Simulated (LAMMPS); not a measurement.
# How amorphous HgS is made in a simulation

64 atoms are held at 2500 K as a melt and then, over the shaded 100 ps, cooled to 500 K at 20 K/ps at fixed volume, with the Stillinger–Weber potential of Zhou and co-workers (2013) in LAMMPS; the cell has 7.50 g/cm³. Dots are single snapshots, and so few atoms make the temperature jump about.

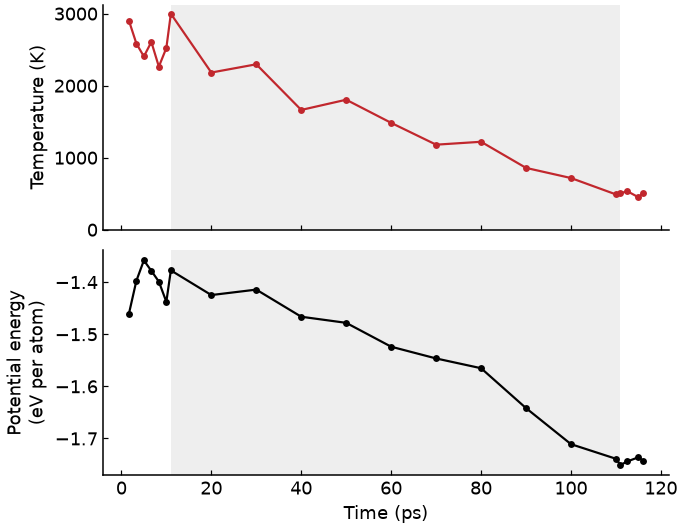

From the melt to the end the potential energy falls by 0.35 eV per atom. Atoms that swing about fixed places lose 3/2 k_B of it for each kelvin, 0.27 eV from the mean 2558 K of the melt to 478 K; the other 0.08 eV goes with the change of structure, and with the wider swings of a melt. 20 K/ps is 2 × 10¹³ K/s, far faster than bulk samples can be quenched.

Measured cost: 13 s on 1 thread of Arm Neoverse V2, shared host (LAMMPS, preparing the cell, HgS, 64 atoms).
